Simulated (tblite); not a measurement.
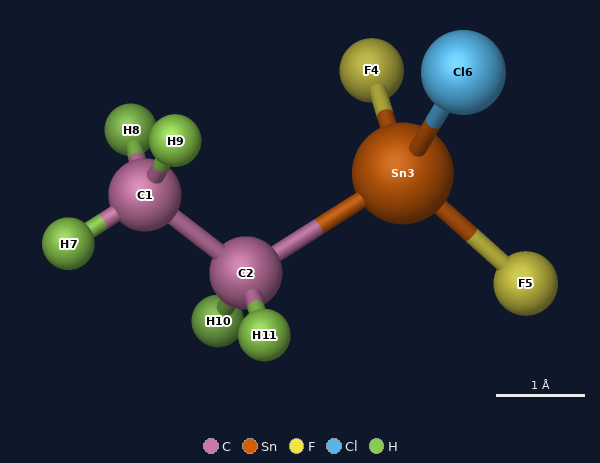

Fig. 1: The starting structure (ball-and-stick view, seen at a tilt; atoms are numbered from 1 in the order of the input). Sticks mark near contacts. Bond lengths as drawn: Cl–Sn 2.37 Å, C–C 1.53 Å, C–H 1.06 to 1.18 Å, C–Sn 2.17 Å and F–Sn 1.84 to 1.96 Å.

**Run report: C2H5ClF2Sn, geometry relaxation**

The run: geometry relaxation of C2H5ClF2Sn, multiplicity 3. Method and program: GFN1-xTB, U-SCC (tblite 0.8.0).

The geometry: force field.

What the program printed:
```
Step     Time          Energy          fmax
BFGS:    0 18:19:05     -649.892520        5.551929
BFGS:    1 18:19:05     -650.666032        2.864186
BFGS:    2 18:19:05     -651.117631        1.449420
BFGS:    3 18:19:05     -651.275729        0.728823
BFGS:    4 18:19:05     -651.347838        0.833505
BFGS:    5 18:19:05     -651.391873        0.674179
BFGS:    6 18:19:05     -651.428601        0.494866
BFGS:    7 18:19:05     -651.452145        0.323258
BFGS:    8 18:19:05     -651.468049        0.283980
BFGS:    9 18:19:05     -651.477780        0.245611
BFGS:   10 18:19:05     -651.484690        0.185792
BFGS:   11 18:19:05     -651.490684        0.216623
BFGS:   12 18:19:05     -651.498348        0.218405
BFGS:   13 18:19:05     -651.508472        0.322633
BFGS:   14 18:19:05     -651.522412        0.459123
BFGS:   15 18:19:05     -651.544485        0.559281
BFGS:   16 18:19:05     -651.580504        0.683126
BFGS:   17 18:19:05     -651.628142        0.783420
BFGS:   18 18:19:05     -651.679039        0.643725
BFGS:   19 18:19:05     -651.713919        0.592902
BFGS:   20 18:19:05     -651.724680        0.541588
BFGS:   21 18:19:05     -651.743571        0.332634
BFGS:   22 18:19:05     -651.752688        0.321670
BFGS:   23 18:19:05     -651.765761        0.262002
BFGS:   24 18:19:05     -651.771719        0.200192
BFGS:   25 18:19:05     -651.775039        0.154645
BFGS:   26 18:19:05     -651.777811        0.142260
BFGS:   27 18:19:05     -651.779633        0.129687
BFGS:   28 18:19:05     -651.781112        0.111523
BFGS:   29 18:19:05     -651.782441        0.112295
BFGS:   30 18:19:05     -651.783697        0.089351
BFGS:   31 18:19:05     -651.784768        0.073375
BFGS:   32 18:19:05     -651.785487        0.076209
BFGS:   33 18:19:05     -651.785987        0.080238
BFGS:   34 18:19:05     -651.786499        0.073537
BFGS:   35 18:19:05     -651.787188        0.072789
BFGS:   36 18:19:05     -651.788120        0.097010
BFGS:   37 18:19:05     -651.789220        0.116714
BFGS:   38 18:19:06     -651.790297        0.122665
BFGS:   39 18:19:06     -651.791222        0.093690
BFGS:   40 18:19:06     -651.791881        0.048247
BFGS:   41 18:19:06     -651.792193        0.039167
BFGS:   42 18:19:06     -651.792325        0.029915
BFGS:   43 18:19:06     -651.792416        0.030463
BFGS:   44 18:19:06     -651.792501        0.024979
BFGS:   45 18:19:06     -651.792574        0.025171
BFGS:   46 18:19:06     -651.792635        0.028100
BFGS:   47 18:19:06     -651.792705        0.027786
BFGS:   48 18:19:06     -651.792828        0.026766
BFGS:   49 18:19:06     -651.793038        0.035228
BFGS:   50 18:19:06     -651.793320        0.044138
BFGS:   51 18:19:06     -651.793576        0.046476
BFGS:   52 18:19:06     -651.793748        0.038995
BFGS:   53 18:19:06     -651.793887        0.034236
BFGS:   54 18:19:06     -651.794039        0.026947
BFGS:   55 18:19:06     -651.794156        0.016798
BFGS:   56 18:19:06     -651.794210        0.016137
BFGS:   57 18:19:06     -651.794238        0.015807
BFGS:   58 18:19:06     -651.794273        0.015223
BFGS:   59 18:19:06     -651.794331        0.016975
BFGS:   60 18:19:06     -651.794403        0.018975
BFGS:   61 18:19:06     -651.794466        0.024752
BFGS:   62 18:19:06     -651.794517        0.027444
BFGS:   63 18:19:06     -651.794572        0.028727
BFGS:   64 18:19:06     -651.794646        0.029387
BFGS:   65 18:19:06     -651.794723        0.027671
BFGS:   66 18:19:06     -651.794778        0.023630
BFGS:   67 18:19:06     -651.794818        0.026858
BFGS:   68 18:19:06     -651.794864        0.025349
BFGS:   69 18:19:06     -651.794927        0.018477
BFGS:   70 18:19:06     -651.794988        0.016610
BFGS:   71 18:19:06     -651.795027        0.017422
BFGS:   72 18:19:06     -651.795053        0.015135
BFGS:   73 18:19:06     -651.795083        0.013074
BFGS:   74 18:19:06     -651.795117        0.011596
BFGS:   75 18:19:06     -651.795141        0.008991
BFGS:   76 18:19:06     -651.795150        0.011258
BFGS:   77 18:19:06     -651.795156        0.011461
BFGS:   78 18:19:06     -651.795168        0.010933
BFGS:   79 18:19:06     -651.795191        0.012838
BFGS:   80 18:19:06     -651.795229        0.016741
BFGS:   81 18:19:06     -651.795265        0.013666
BFGS:   82 18:19:06     -651.795281        0.006046
BFGS:   83 18:19:06     -651.795284        0.003684
converged: True after 83 steps
Potential energy: -651.795284 eV
Dipole: 1.4330 D
C1 -0.0775
C2 -0.0178
Sn3 +0.6297
F4 -0.3524
F5 -0.3485
Cl6 -0.1093
H7 +0.0614
H8 +0.0611
H9 +0.0405
H10 +0.0596
H11 +0.0532
Final positions (angstrom):
C     -0.022948    -0.985347     0.960913
C      0.635143    -0.449637    -0.253657
Sn    -0.675289     1.454423    -1.118011
F     -2.194870     0.105477    -0.854248
F      1.025498     1.596976    -2.248011
Cl    -0.288362     2.622028     0.994468
H      0.513034    -1.884746     1.289087
H     -1.054074    -1.273454     0.760293
H      0.001999    -0.266707     1.779632
H      0.542217    -1.029894    -1.161065
H      1.582851     0.053780    -0.128702
largest displacement 0.7644 angstrom
```

Trajectory as extended XYZ (Å, eV, eV/Å), 10 of the 84 frames kept, from step=0 to step=83:
```
11
Properties=species:S:1:pos:R:3:forces:R:3 step=0 energy=-649.89252
C     0.0555   -1.1300    1.0438   -1.7367   3.2687   0.1431
C     0.6607   -0.5101   -0.2117    2.9876  -3.9608   2.4920
Sn   -0.4561    1.2156   -0.9068    0.3017   2.3687  -0.5035
F    -2.1727    0.7083   -1.3237   -3.0322  -1.2807  -0.6073
F     0.4384    1.9293   -2.4959    1.0231   0.4090  -1.4506
Cl   -0.4448    2.8611    0.8037    0.1148   1.0547   1.4668
H     0.6016   -1.9729    1.3796    0.4723  -0.7940   0.2973
H    -0.9975   -1.3724    0.7967    0.5486  -0.2593   0.3674
H     0.0025   -0.3109    1.8864    0.2679  -1.6356  -1.3885
H     0.6799   -1.2686   -0.9941   -0.2062   0.5458  -0.2584
H     1.6977   -0.2065    0.0427   -0.7409   0.2836  -0.5582
11
Properties=species:S:1:pos:R:3:forces:R:3 step=9 energy=-651.47778
C     0.0466   -1.1214    1.0598   -0.0429  -0.0135   0.0050
C     0.7828   -0.6551   -0.1435   -0.0045  -0.1094   0.0778
Sn   -0.5614    1.4406   -1.0093    0.0550   0.2394   0.0008
F    -2.3682    0.5711   -1.3397   -0.0372  -0.1835   0.0629
F     0.5813    1.9451   -2.6377    0.0787  -0.1209   0.0809
Cl   -0.4135    2.9558    0.9796    0.0504  -0.1666  -0.0479
H     0.5213   -2.0171    1.4953    0.0030   0.1602  -0.1580
H    -0.9801   -1.3945    0.8156   -0.0116  -0.0153  -0.0466
H     0.0288   -0.3585    1.8364    0.0442   0.0510   0.0445
H     0.6871   -1.2517   -1.0429   -0.0092   0.1427   0.0316
H     1.7405   -0.1714    0.0072   -0.1258   0.0159  -0.0510
11
Properties=species:S:1:pos:R:3:forces:R:3 step=18 energy=-651.67904
C    -0.0307   -1.0118    1.0180    0.2600  -0.1963  -0.2175
C     0.6151   -0.4411   -0.2083    0.0225  -0.1265   0.1918
Sn   -0.7001    1.5817   -1.1332    0.4980  -0.1068  -0.0534
F    -2.1395    0.2067   -1.0804   -0.3511  -0.3651   0.0600
F     0.8703    1.6223   -2.4385    0.0548  -0.0349   0.0143
Cl   -0.2372    2.6071    1.0229    0.0386   0.1032   0.2253
H     0.5934   -1.8975    1.2969   -0.4907   0.4133  -0.0524
H    -1.0565   -1.3563    0.7987    0.4356   0.2104   0.2793
H     0.0083   -0.3056    1.8671   -0.1939  -0.3211  -0.4329
H     0.5470   -1.0560   -1.1101   -0.0219   0.3528   0.2692
H     1.5950   -0.0067   -0.0122   -0.2520   0.0711  -0.2837
11
Properties=species:S:1:pos:R:3:forces:R:3 step=28 energy=-651.78111
C    -0.0272   -0.9985    0.9970    0.0001   0.0091  -0.0432
C     0.6023   -0.4146   -0.2105    0.0786  -0.0278  -0.0578
Sn   -0.6509    1.5039   -1.1081    0.0306   0.0499  -0.0420
F    -2.1410    0.1129   -1.0251   -0.0209  -0.0321   0.0321
F     0.9383    1.5656   -2.4056   -0.0492  -0.0303   0.0954
Cl   -0.2097    2.5829    1.0599   -0.0082   0.0150   0.0020
H     0.5518   -1.8827    1.2883    0.0006  -0.0262   0.0487
H    -1.0468   -1.3266    0.8012   -0.0328   0.0343  -0.0191
H    -0.0184   -0.3024    1.8355   -0.0023   0.0040  -0.0124
H     0.5117   -0.9731   -1.1303   -0.0349  -0.0469  -0.0306
H     1.5552    0.0756   -0.0816    0.0382   0.0510   0.0268
11
Properties=species:S:1:pos:R:3:forces:R:3 step=37 energy=-651.78922
C    -0.0230   -0.9926    0.9767   -0.0293   0.0466   0.0027
C     0.6241   -0.4245   -0.2287    0.0050  -0.0098  -0.0265
Sn   -0.6697    1.4986   -1.0827    0.0310  -0.0415  -0.1046
F    -2.1427    0.0883   -0.9854   -0.0285  -0.0205   0.0265
F     0.9451    1.5328   -2.3408   -0.0239   0.0061   0.0395
Cl   -0.2163    2.5957    1.0564    0.0074   0.0503   0.0799
H     0.5269   -1.8860    1.2988   -0.0055   0.0196  -0.0214
H    -1.0495   -1.2915    0.7704   -0.0170  -0.0277  -0.0206
H    -0.0171   -0.2818    1.8010    0.0219   0.0184   0.0583
H     0.5220   -0.9866   -1.1456    0.0409  -0.0051  -0.0268
H     1.5654    0.0904   -0.0994   -0.0019  -0.0362  -0.0069
11
Properties=species:S:1:pos:R:3:forces:R:3 step=46 energy=-651.79264
C    -0.0281   -0.9797    0.9641    0.0018  -0.0069   0.0072
C     0.6350   -0.4324   -0.2428    0.0013  -0.0029   0.0088
Sn   -0.6780    1.4833   -1.0710    0.0067  -0.0065  -0.0265
F    -2.1597    0.0767   -0.9559   -0.0010   0.0010   0.0177
F     0.9495    1.5287   -2.3063   -0.0001   0.0158   0.0040
Cl   -0.2273    2.6191    1.0605   -0.0037  -0.0040  -0.0009
H     0.5126   -1.8762    1.2911    0.0045  -0.0173  -0.0038
H    -1.0553   -1.2753    0.7543   -0.0029   0.0060  -0.0010
H    -0.0136   -0.2684    1.7894   -0.0049   0.0137  -0.0096
H     0.5500   -1.0065   -1.1548   -0.0033   0.0050   0.0048
H     1.5801    0.0735   -0.1079    0.0015  -0.0040  -0.0005
11
Properties=species:S:1:pos:R:3:forces:R:3 step=55 energy=-651.79416
C    -0.0298   -0.9785    0.9605   -0.0040   0.0035  -0.0079
C     0.6427   -0.4403   -0.2452    0.0091  -0.0037  -0.0045
Sn   -0.6768    1.4649   -1.0922   -0.0062  -0.0066  -0.0139
F    -2.1694    0.0768   -0.8943   -0.0051   0.0054   0.0019
F     0.9716    1.5731   -2.2956    0.0138   0.0019   0.0020
Cl   -0.2490    2.6066    1.0323   -0.0006   0.0110   0.0106
H     0.4980   -1.8809    1.2928    0.0137   0.0010   0.0032
H    -1.0593   -1.2625    0.7484   -0.0100  -0.0018  -0.0020
H    -0.0117   -0.2601    1.7797    0.0037  -0.0114   0.0078
H     0.5561   -1.0112   -1.1591   -0.0084  -0.0109   0.0096
H     1.5929    0.0551   -0.1066   -0.0061   0.0117  -0.0067
11
Properties=species:S:1:pos:R:3:forces:R:3 step=65 energy=-651.79472
C    -0.0272   -0.9801    0.9610   -0.0076   0.0014  -0.0101
C     0.6407   -0.4448   -0.2483    0.0101  -0.0028  -0.0026
Sn   -0.6752    1.4595   -1.1037   -0.0052  -0.0092  -0.0134
F    -2.1800    0.0881   -0.8711    0.0007   0.0068  -0.0016
F     0.9931    1.5897   -2.2806    0.0042  -0.0021   0.0071
Cl   -0.2634    2.6097    1.0163   -0.0011   0.0089   0.0078
H     0.5007   -1.8836    1.2902    0.0058  -0.0005   0.0043
H    -1.0568   -1.2625    0.7470   -0.0164  -0.0135   0.0177
H    -0.0091   -0.2643    1.7825    0.0108  -0.0006  -0.0085
H     0.5553   -1.0287   -1.1543   -0.0024   0.0085  -0.0030
H     1.5871    0.0598   -0.1183    0.0010   0.0031   0.0023
11
Properties=species:S:1:pos:R:3:forces:R:3 step=74 energy=-651.79512
C    -0.0257   -0.9841    0.9602    0.0003   0.0043  -0.0039
C     0.6360   -0.4490   -0.2528    0.0080  -0.0023  -0.0026
Sn   -0.6749    1.4564   -1.1136   -0.0043  -0.0065  -0.0086
F    -2.1892    0.1003   -0.8567   -0.0009   0.0005  -0.0014
F     1.0140    1.5966   -2.2605    0.0034  -0.0008   0.0014
Cl   -0.2772    2.6154    1.0017   -0.0013   0.0069   0.0078
H     0.5061   -1.8855    1.2888    0.0081  -0.0013   0.0028
H    -1.0570   -1.2700    0.7574   -0.0027   0.0026   0.0008
H    -0.0003   -0.2648    1.7782   -0.0034  -0.0033   0.0049
H     0.5544   -1.0345   -1.1579   -0.0098   0.0040  -0.0028
H     1.5790    0.0623   -0.1242    0.0025  -0.0042   0.0015
11
Properties=species:S:1:pos:R:3:forces:R:3 step=83 energy=-651.79528
C    -0.0230   -0.9853    0.9609   -0.0003   0.0002   0.0001
C     0.6351   -0.4496   -0.2537   -0.0010  -0.0011  -0.0008
Sn   -0.6753    1.4544   -1.1180    0.0015   0.0012   0.0009
F    -2.1949    0.1055   -0.8542    0.0034  -0.0013   0.0001
F     1.0255    1.5970   -2.2480    0.0004   0.0012  -0.0008
Cl   -0.2884    2.6220    0.9945   -0.0020   0.0008   0.0017
H     0.5130   -1.8847    1.2891    0.0000   0.0004   0.0005
H    -1.0541   -1.2734    0.7603   -0.0003   0.0001   0.0009
H     0.0020   -0.2667    1.7796    0.0005   0.0012  -0.0008
H     0.5422   -1.0299   -1.1611   -0.0012  -0.0018  -0.0005
H     1.5829    0.0538   -0.1287   -0.0009  -0.0009  -0.0012
```

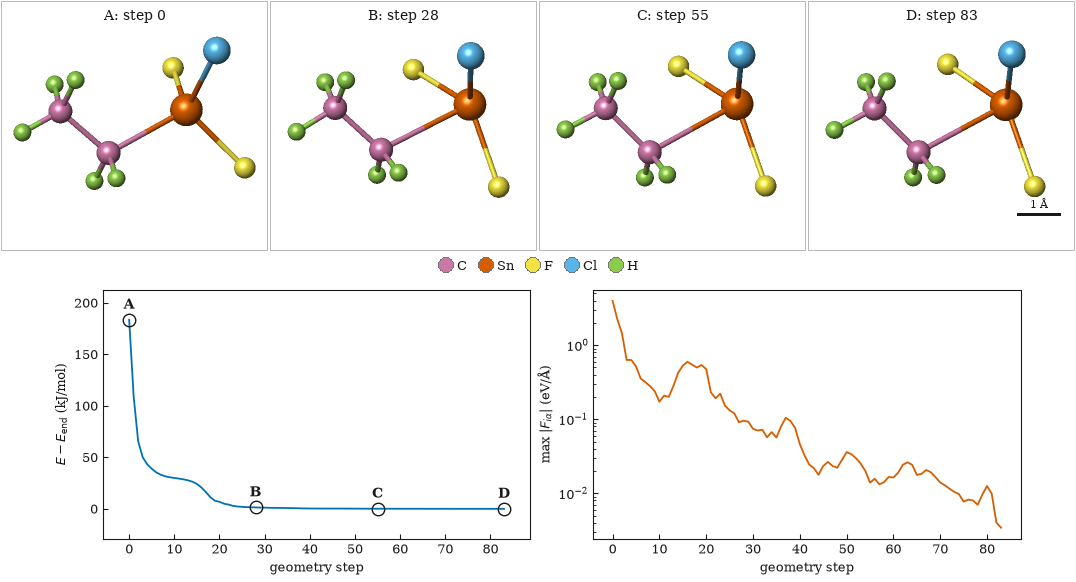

Fig. 2: Frames of the relaxation (ball-and-stick view, seen at a tilt) above the curves, on which the letters mark them (steps are counted from 0).

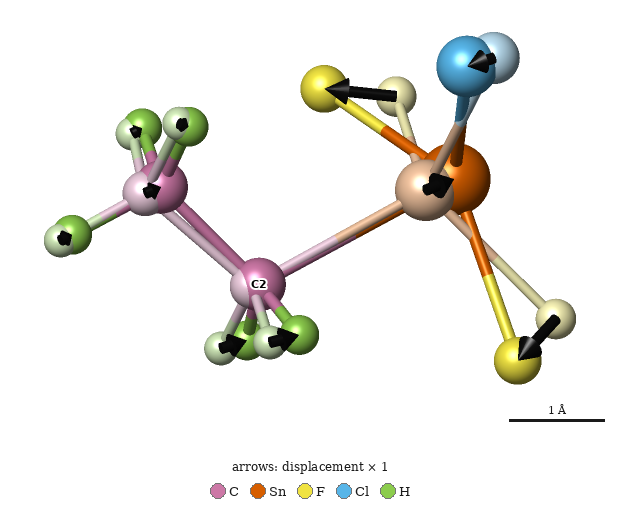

Fig. 3: Start (faint) and end (solid) with the displacements as black arrows, at true length (ball-and-stick view, seen at a tilt). The two geometries are laid on each other by the best rigid fit. Over 83 geometry steps the energy falls by 183.6 kJ/mol. The largest force component goes from 4 to 0.0034 eV/Å. The largest move after the best rigid fit is that of F4, 0.77 Å. By element the largest moves are F 0.77 Å, Sn 0.39 Å, H 0.33 Å, Cl 0.32 Å, C 0.19 Å. Among the contacts that change: C2–Sn3 2.170 → 2.468 Å, Sn3–F4 1.838 → 2.049 Å, Sn3–F5 1.958 → 2.047 Å, C1–H9 1.176 → 1.090 Å. Among the angles that change: C2–Sn3–F5 108.3° → 78.8°, C2–Sn3–F4 109.5° → 80.8°, F4–Sn3–F5 110.1° → 137.1°. (Atoms are counted from 1 in the order of the input.)

This output came from the following input.

Input file (xtb_job.py):
```python
# GFN1-xTB geometry optimisation with ASE
import json
import numpy as np
from ase.io import read
from tblite.ase import TBLite
from ase.units import Debye
from ase.optimize import BFGS

system = read("start.sdf")
start = system.get_positions()

system.calc = TBLite(
    method="GFN1-xTB",
    multiplicity=3,
    mixer_damping=0.05,
    spin_polarization=1.0,
    verbosity=0,
)
opt = BFGS(system, trajectory="opt.traj", logfile="-")
done = opt.run(fmax=0.005, steps=300)
print("converged:", done, "after", opt.nsteps, "steps")
print(f"Potential energy: {system.get_potential_energy():.6f} eV")
print(f"Dipole: {np.linalg.norm(system.get_dipole_moment()) / Debye:.4f} D")
for a, q in zip(system, system.get_charges()):
    print(f"{a.symbol}{a.index + 1} {q:+.4f}")
print("Final positions (angstrom):")
for a in system:
    print(f"{a.symbol:<2} {a.x:12.6f} {a.y:12.6f} {a.z:12.6f}")
print(f"largest displacement {np.linalg.norm(system.positions - start, axis=1).max():.4f} angstrom")
json.dump(dict(energy=system.get_potential_energy(), forces=system.get_forces().tolist(), dipole=system.get_dipole_moment().tolist(), charges=system.get_charges().tolist(),
               symbols=system.get_chemical_symbols(), start=start.tolist(), final=system.positions.tolist(), success=bool(done)), open("results.json", "w"))
```

File start.sdf:
```

     RDKit          3D

 11 10  0  0  0  0  0  0  0  0999 V2000
    0.0555   -1.1300    1.0438 C   0  0  0  0  0  0  0  0  0  0  0  0
    0.6607   -0.5101   -0.2117 C   0  0  0  0  0  0  0  0  0  0  0  0
   -0.4561    1.2156   -0.9068 Sn  0  0  0  0  0  4  0  0  0  0  0  0
   -2.1727    0.7083   -1.3237 F   0  0  0  0  0  0  0  0  0  0  0  0
    0.4384    1.9293   -2.4959 F   0  0  0  0  0  0  0  0  0  0  0  0
   -0.4448    2.8611    0.8037 Cl  0  0  0  0  0  0  0  0  0  0  0  0
    0.6016   -1.9729    1.3796 H   0  0  0  0  0  0  0  0  0  0  0  0
   -0.9975   -1.3724    0.7967 H   0  0  0  0  0  0  0  0  0  0  0  0
    0.0025   -0.3109    1.8864 H   0  0  0  0  0  0  0  0  0  0  0  0
    0.6799   -1.2686   -0.9941 H   0  0  0  0  0  0  0  0  0  0  0  0
    1.6977   -0.2065    0.0427 H   0  0  0  0  0  0  0  0  0  0  0  0
  2  1  1  0
  3  2  1  0
  4  3  1  0
  5  3  1  0
  6  3  1  0
  7  1  1  0
  8  1  1  0
  9  1  1  0
 10  2  1  0
 11  2  1  0
M  END
$$$$
```

Command:
```bash
python xtb_job.py
```

Results in brief:

- outcome: converged
- total energy: −23.953035 hartree
- largest force: 0.004 eV/Å
- dipole moment: 1.43 D
- hardware: 1 thread of Intel Xeon (Granite Rapids), 64 GiB of memory available, shared host
- wall time: 1.1 s
- peak memory: 0.11 GiB

Notes:

Settings chosen away from the usual ones: damping.
